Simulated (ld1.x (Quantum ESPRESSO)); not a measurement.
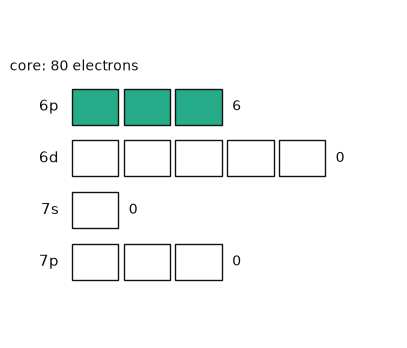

The valence shells of the reference configuration: a box for each of the 2l + 1 orbitals, shaded by the share of the shell that is filled, with the electron count at the right.

**Run report: Ra, pseudopotential generation (part 1 of 2)**

- system: radium (Ra, Z = 88), core [Xe] 4f14 5d10 6s2, reference valence 6p6 6d0 7s0 7p0 (an ion of charge +2), valence charge 8.
- method: PAW potential, PBEsol, scalar-relativistic, made with ld1.x (Quantum ESPRESSO) 7.5

Input:
```
 &input
   title='Ra', zed=88., rel=1, dft='PBESOL', iswitch=3,
   config='[Rn] 6d0 7s0 7p0',
   nld=3, rlderiv=4.50, eminld=-4.0, emaxld=5.0, deld=0.02
 /
 &inputp
   pseudotype=3, lpaw=.true., tm=.true., lloc=-1, rcloc=2.44,
   nlcc=.true., new_core_ps=.true., rcore=1.90,
   which_augfun='BESSEL', rmatch_augfun=2.00,
   file_pseudopw='Ra.UPF', file_wfcaegen='ae.wfc', file_wfcncgen='nc.wfc', file_beta='beta', file_chi='chi', file_wfcusgen='us.wfc'
 /
6
7S  1  0   0.00   0.00  3.24  4.16  0.0
7S  1  0   0.00   0.50  3.24  4.16  0.0
6P  2  1   6.00   0.00  3.02  3.82  0.0
7P  3  1   0.00   0.00  3.02  3.82  0.0
6D  3  2   0.00   0.00  2.28  2.90  0.0
6D  3  2   0.00  -0.10  2.28  2.90  0.0
 &test
   configts(1)='6p6 6d0 7s0 7p0'
 /
```

Input of the test run:
```
 &input
   title='Ra', zed=88., rel=1, dft='PBESOL', iswitch=2,
   config='[Rn] 6d0 7s0 7p0'
 /
 &test
   file_pseudo='Ra.UPF', nconf=8,
   configts(1)='6p6 6d0 7s0 7p0',
   configts(2)='6p6 6d0 7s2 7p0',
   configts(3)='6p6 6d0 7s1 7p0',
   configts(4)='6p6 6d0 7s1.5 7p0',
   configts(5)='6p6 6d0 7s0 7p1',
   configts(6)='6p5 6d0 7s2 7p0',
   configts(7)='6p6 6d0 7s0 7p2',
   configts(8)='6p6 6d1 7s0 7p0'
 /
```

Command:
```bash
ld1.x < Ra.in > Ra.out
```

Log:
```
     Program LD1 v.7.5
     --------------------------- All-electron run ----------------------------

     Ra
     scalar relativistic calculation

     atomic number is 88.00
     dft =PBESOL   lsd =0 sic =0 latt =0  beta=0.20 tr2=1.0E-14
     Exchange-correlation= PBESOL
                           (   1   4  10   8   0   0   0)
     mesh =1287 r(mesh) =  99.25211 a.u. xmin = -7.00 dx = 0.01250
     1 Ry =  13.60569312 eV, c = 137.03599908

     n l     nl                  e(Ry)          e(Ha)          e(eV)
     1 0     1S 1( 2.00)     -7660.1927     -3830.0964   -104222.2313
     2 0     2S 1( 2.00)     -1408.5308      -704.2654    -19164.0376
     2 1     2P 1( 6.00)     -1186.5050      -593.2525    -16143.2225
     3 0     3S 1( 2.00)      -350.0675      -175.0337     -4762.9108
     3 1     3P 1( 6.00)      -287.7292      -143.8646     -3914.7546
     4 0     4S 1( 2.00)       -86.5483       -43.2741     -1177.5490
     4 1     4P 1( 6.00)       -66.1605       -33.0802      -900.1590
     3 2     3D 1(10.00)      -230.0513      -115.0256     -3130.0068
     5 0     5S 1( 2.00)       -18.7332        -9.3666      -254.8788
     5 1     5P 1( 6.00)       -12.6410        -6.3205      -171.9901
     4 2     4D 1(10.00)       -44.4349       -22.2174      -604.5675
     6 0     6S 1( 2.00)        -3.4785        -1.7392       -47.3269
     5 2     5D 1(10.00)        -5.9965        -2.9983       -81.5866
     4 3     4F 1(14.00)       -20.9475       -10.4737      -285.0047
     6 1     6P 1( 6.00)        -2.1094        -1.0547       -28.6998
     6 2     6D 1( 0.00)        -0.8538        -0.4269       -11.6161
     7 0     7S 1( 0.00)        -0.9166        -0.4583       -12.4711
     7 1     7P 1( 0.00)        -0.6246        -0.3123        -8.4981

     final scf error:  3.2E-15 reached in  24 iterations

     Etot =  -49934.869403 Ry,  -24967.434702 Ha, -679398.509240 eV

     Ekin =   57772.838907 Ry,   28886.419454 Ha,  786039.517017 eV
     Encl = -125572.039188 Ry,  -62786.019594 Ha,-1708494.630016 eV
     Eh   =   18723.752876 Ry,    9361.876438 Ha,  254749.635745 eV
     Exc  =    -859.421999 Ry,    -429.711000 Ha,  -11693.031984 eV

     normalization and overlap integrals

     s(1S/1S) =  1.000000  <r> =   0.0146  <r2> =    0.0003  r(max) =   0.0087
     s(2S/2S) =  1.000000  <r> =   0.0612  <r2> =    0.0044  r(max) =   0.0516
     s(2P/2P) =  1.000000  <r> =   0.0564  <r2> =    0.0039  r(max) =   0.0438
     s(3S/3S) =  1.000000  <r> =   0.1578  <r2> =    0.0285  r(max) =   0.1455
     s(3P/3P) =  1.000000  <r> =   0.1611  <r2> =    0.0301  r(max) =   0.1474
     s(4S/4S) =  1.000000  <r> =   0.3439  <r2> =    0.1334  r(max) =   0.3239
     s(4P/4P) =  1.000000  <r> =   0.3688  <r2> =    0.1544  r(max) =   0.3448
     s(3D/3D) =  1.000000  <r> =   0.1463  <r2> =    0.0250  r(max) =   0.1207
     s(5S/5S) =  1.000000  <r> =   0.7312  <r2> =    0.5977  r(max) =   0.6857
     s(5P/5P) =  1.000000  <r> =   0.8255  <r2> =    0.7652  r(max) =   0.7673
     s(4D/4D) =  1.000000  <r> =   0.3843  <r2> =    0.1701  r(max) =   0.3491
     s(6S/6S) =  1.000000  <r> =   1.6675  <r2> =    3.1067  r(max) =   1.5071
     s(5D/5D) =  1.000000  <r> =   0.9957  <r2> =    1.1295  r(max) =   0.8804
     s(4F/4F) =  1.000000  <r> =   0.3877  <r2> =    0.1772  r(max) =   0.3081
     s(6P/6P) =  1.000000  <r> =   2.0576  <r2> =    4.7535  r(max) =   1.8179
     s(6D/6D) =  1.000000  <r> =   3.1626  <r2> =   11.3953  r(max) =   2.6450
     s(7S/7S) =  1.000000  <r> =   3.9192  <r2> =   17.0905  r(max) =   3.6153
     s(7P/7P) =  1.000000  <r> =   4.9566  <r2> =   27.3710  r(max) =   4.5844

     ------------------------ End of All-electron run ------------------------

     --------------------- Generating PAW atomic setup --------------------

      Generating local potential from pseudized AE potential:
      Matching radius rcloc =   2.4400

      Local pseudo, rcloc= 2.454 Estimated cut-off energy=     3.92 Ry

      Computing core charge for nlcc:

       r > 1.91 : true rho core
      Core charge pseudized with two Bessel functions
      Integrated core pseudo-charge :   9.70
      Wfc-us  7S rcutus= 4.148  Estimated cut-off energy=     7.37 Ry
      Wfc-us  7S rcutus= 4.148  Estimated cut-off energy=     5.70 Ry
      Wfc-us  6P rcutus= 3.848  Estimated cut-off energy=     6.03 Ry
      Wfc-us  7P rcutus= 3.848  Estimated cut-off energy=    11.38 Ry
      Wfc-us  6D rcutus= 2.923  Estimated cut-off energy=    13.17 Ry
      Wfc-us  6D rcutus= 2.923  Estimated cut-off energy=    15.17 Ry

     Required augmentation: BESSEL   radius:    2.000000
     Suggested rho cutoff for augmentation:  24.60 Ry

     Estimated PAW energy = -879.931704 Ryd

     The PAW screened D coefficients
     6.69889    -1.47965     0.00000     0.00000     0.00000     0.00000
    -1.47965     0.72883     0.00000     0.00000     0.00000     0.00000
     0.00000     0.00000    -0.59409     1.62456     0.00000     0.00000
     0.00000     0.00000     1.62456     2.59254     0.00000     0.00000
     0.00000     0.00000     0.00000     0.00000     0.33719     0.28599
     0.00000     0.00000     0.00000     0.00000     0.28599     0.24876

     The PAW descreened D coefficients (US)
    -1.85641     1.85405     0.00000     0.00000     0.00000     0.00000
     1.85405     0.10331     0.00000     0.00000     0.00000     0.00000
     0.00000     0.00000     3.20807    -1.44851     0.00000     0.00000
     0.00000     0.00000    -1.44851    -4.31751     0.00000     0.00000
     0.00000     0.00000     0.00000     0.00000     0.03439     0.04574
     0.00000     0.00000     0.00000     0.00000     0.04574     0.05804

     ------------------- End of pseudopotential generation -------------------

     --------------------------- All-electron run ----------------------------

     Ra
     scalar relativistic calculation

     atomic number is 88.00
     dft = SLA  PW   PSX  PSC   lsd =0 sic =0 latt =0  beta=0.20 tr2=1.0E-14
     Exchange-correlation=  SLA  PW   PSX  PSC
                           (   1   4  10   8   0   0   0)
     mesh =1287 r(mesh) =  99.25211 a.u. xmin = -7.00 dx = 0.01250
     1 Ry =  13.60569312 eV, c = 137.03599908

     n l     nl                  e(Ry)          e(Ha)          e(eV)
     1 0     1S 1( 2.00)     -7660.1927     -3830.0964   -104222.2313
     2 0     2S 1( 2.00)     -1408.5308      -704.2654    -19164.0376
     2 1     2P 1( 6.00)     -1186.5050      -593.2525    -16143.2225
     3 0     3S 1( 2.00)      -350.0675      -175.0337     -4762.9108
     3 1     3P 1( 6.00)      -287.7292      -143.8646     -3914.7546
     4 0     4S 1( 2.00)       -86.5483       -43.2741     -1177.5490
     4 1     4P 1( 6.00)       -66.1605       -33.0802      -900.1590
     3 2     3D 1(10.00)      -230.0513      -115.0256     -3130.0068
     5 0     5S 1( 2.00)       -18.7332        -9.3666      -254.8788
     5 1     5P 1( 6.00)       -12.6410        -6.3205      -171.9901
     4 2     4D 1(10.00)       -44.4349       -22.2174      -604.5675
     6 0     6S 1( 2.00)        -3.4785        -1.7392       -47.3269
     5 2     5D 1(10.00)        -5.9965        -2.9983       -81.5866
     4 3     4F 1(14.00)       -20.9475       -10.4737      -285.0047
     6 1     6P 1( 6.00)        -2.1094        -1.0547       -28.6998
     6 2     6D 1( 0.00)        -0.8538        -0.4269       -11.6161
     7 0     7S 1( 0.00)        -0.9166        -0.4583       -12.4711
     7 1     7P 1( 0.00)        -0.6246        -0.3123        -8.4981

     final scf error:  3.2E-15 reached in  24 iterations

     Etot =  -49934.869403 Ry,  -24967.434702 Ha, -679398.509240 eV

     Ekin =   57772.838907 Ry,   28886.419454 Ha,  786039.517017 eV
     Encl = -125572.039188 Ry,  -62786.019594 Ha,-1708494.630016 eV
     Eh   =   18723.752876 Ry,    9361.876438 Ha,  254749.635745 eV
     Exc  =    -859.421999 Ry,    -429.711000 Ha,  -11693.031984 eV

     normalization and overlap integrals

     s(1S/1S) =  1.000000  <r> =   0.0146  <r2> =    0.0003  r(max) =   0.0087
     s(2S/2S) =  1.000000  <r> =   0.0612  <r2> =    0.0044  r(max) =   0.0516
     s(2P/2P) =  1.000000  <r> =   0.0564  <r2> =    0.0039  r(max) =   0.0438
     s(3S/3S) =  1.000000  <r> =   0.1578  <r2> =    0.0285  r(max) =   0.1455
     s(3P/3P) =  1.000000  <r> =   0.1611  <r2> =    0.0301  r(max) =   0.1474
     s(4S/4S) =  1.000000  <r> =   0.3439  <r2> =    0.1334  r(max) =   0.3239
     s(4P/4P) =  1.000000  <r> =   0.3688  <r2> =    0.1544  r(max) =   0.3448
     s(3D/3D) =  1.000000  <r> =   0.1463  <r2> =    0.0250  r(max) =   0.1207
     s(5S/5S) =  1.000000  <r> =   0.7312  <r2> =    0.5977  r(max) =   0.6857
     s(5P/5P) =  1.000000  <r> =   0.8255  <r2> =    0.7652  r(max) =   0.7673
     s(4D/4D) =  1.000000  <r> =   0.3843  <r2> =    0.1701  r(max) =   0.3491
     s(6S/6S) =  1.000000  <r> =   1.6675  <r2> =    3.1067  r(max) =   1.5071
     s(5D/5D) =  1.000000  <r> =   0.9957  <r2> =    1.1295  r(max) =   0.8804
     s(4F/4F) =  1.000000  <r> =   0.3877  <r2> =    0.1772  r(max) =   0.3081
     s(6P/6P) =  1.000000  <r> =   2.0576  <r2> =    4.7535  r(max) =   1.8179
     s(6D/6D) =  1.000000  <r> =   3.1626  <r2> =   11.3953  r(max) =   2.6450
     s(7S/7S) =  1.000000  <r> =   3.9192  <r2> =   17.0905  r(max) =   3.6153
     s(7P/7P) =  1.000000  <r> =   4.9566  <r2> =   27.3710  r(max) =   4.5844

     ------------------------ End of All-electron run ------------------------

     Computing logarithmic derivative in   4.49935

       Warning: n=1, l=0 expected 0 nodes, found 1
       Setting wfc to zero for this iteration
       (This warning will only be printed once per wavefunction)

       Zero norm: self consistency problem; state:  3 (l=  0, j=0.0)
     Computing logarithmic derivative in   4.49935
     Computing the partial wave expansion
     R is outside the sphere for l=    0 j= 0.00
     R is outside the sphere for l=    0 j= 0.00
     R is outside the sphere for l=    1 j= 0.00
     R is outside the sphere for l=    1 j= 0.00
     R is outside the sphere for l=    2 j= 0.00
     R is outside the sphere for l=    2 j= 0.00

     ---------------------- Testing the pseudopotential ----------------------

     Ra
     scalar relativistic calculation

     atomic number is 88.00   valence charge is  8.00
     dft = SLA  PW   PSX  PSC   lsd =0 sic =0 latt =0  beta=0.20 tr2=1.0E-14
     mesh =1287 r(mesh) =  99.25211 xmin = -7.00 dx = 0.01250

     n l     nl             e AE (Ry)        e PS (Ry)    De AE-PS (Ry)
     2 1     6P   1( 6.00)       -2.10940       -2.10940       -0.00000
     3 2     6D   1( 0.00)       -0.85377       -0.85377        0.00000
     1 0     7S   1( 0.00)       -0.91661       -0.91661        0.00000
     3 1     7P   1( 0.00)       -0.62460       -0.62460       -0.00000

     eps = 8.8E-17  iter =  5

     Etot =  -49934.869403 Ry,  -24967.434702 Ha, -679398.509240 eV
     Etotps =  -879.931704 Ry,    -439.965852 Ha,  -11972.080730 eV

     Ekin =      66.345749 Ry,      33.172875 Ha,     902.679907 eV
     Encl =    -102.605521 Ry,     -51.302760 Ha,   -1396.019231 eV
     Ehrt =      15.750068 Ry,       7.875034 Ha,     214.290591 eV
     Ecxc =    -859.422000 Ry,    -429.711000 Ha,  -11693.031996 eV
     (Ecc =     -12.304042 Ry,      -6.152021 Ha,    -167.405015 eV)

     ---------------------- End of pseudopotential test ----------------------
```

Output of the test run (extracts):
```
     ---------------------- Testing the pseudopotential ----------------------

     Ra
     scalar relativistic calculation

     atomic number is 88.00   valence charge is  8.00
     dft =SLA  PW   PSX  PSC   lsd =0 sic =0 latt =0  beta=0.20 tr2=1.0E-14
     mesh =1287 r(mesh) =  99.25211 xmin = -7.00 dx = 0.01250

     n l     nl             e AE (Ry)        e PS (Ry)    De AE-PS (Ry)
     2 1     6P   1( 6.00)       -2.10940       -2.10940       -0.00000
     3 2     6D   1( 0.00)       -0.85377       -0.85377        0.00000
     1 0     7S   1( 0.00)       -0.91661       -0.91661        0.00000
     3 1     7P   1( 0.00)       -0.62460       -0.62460       -0.00000

     eps = 9.7E-15  iter =  4

     Etot =  -49934.869403 Ry,  -24967.434702 Ha, -679398.509240 eV
     Etotps =  -879.931704 Ry,    -439.965852 Ha,  -11972.080733 eV

     Ekin =      66.345750 Ry,      33.172875 Ha,     902.679910 eV
     Encl =    -102.605521 Ry,     -51.302761 Ha,   -1396.019237 eV
     Ehrt =      15.750068 Ry,       7.875034 Ha,     214.290591 eV
     Ecxc =    -859.422000 Ry,    -429.711000 Ha,  -11693.031996 eV
     (Ecc =     -12.304042 Ry,      -6.152021 Ha,    -167.405015 eV)

     ---------------------- End of pseudopotential test ----------------------

     ---------------------- Testing the pseudopotential ----------------------

     Ra
     scalar relativistic calculation

     atomic number is 88.00   valence charge is  8.00
     dft =SLA  PW   PSX  PSC   lsd =0 sic =0 latt =0  beta=0.20 tr2=1.0E-14
     mesh =1287 r(mesh) =  99.25211 xmin = -7.00 dx = 0.01250

     n l     nl             e AE (Ry)        e PS (Ry)    De AE-PS (Ry)
     2 1     6P   1( 6.00)       -1.22035       -1.21790       -0.00245
     3 2     6D   1( 0.00)       -0.09752       -0.09752        0.00000
     1 0     7S   1( 2.00)       -0.24305       -0.24305        0.00000
     3 1     7P   1( 0.00)       -0.07270       -0.07270        0.00000

     eps = 2.8E-24  iter =  4

     Etot =  -49936.012039 Ry,  -24968.006020 Ha, -679414.055595 eV
     Etotps =  -860.037994 Ry,    -430.018997 Ha,  -11701.413024 eV
     dEtot_ae =      -1.142636 Ry
     dEtot_ps =      19.893710 Ry,   Delta E=     -21.036346 Ry

     Ekin =      -7.793511 Ry,      -3.896755 Ha,    -106.036117 eV
     Encl =       0.000000 Ry,       0.000000 Ha,       0.000000 eV
     Ehrt =       0.000000 Ry,       0.000000 Ha,       0.000000 eV
     Ecxc =    -852.244483 Ry,    -426.122242 Ha,  -11595.376908 eV
     (Ecc =     -12.304042 Ry,      -6.152021 Ha,    -167.405015 eV)

     ---------------------- End of pseudopotential test ----------------------
```

(Continued in part 2.) Outcome of the run: generated, but the overlap operator is not positive, so unusable; ld1.x warns of wrong node counts.

Run time: the run behind this took 1.8 s of wall time on one thread (processor not recorded).
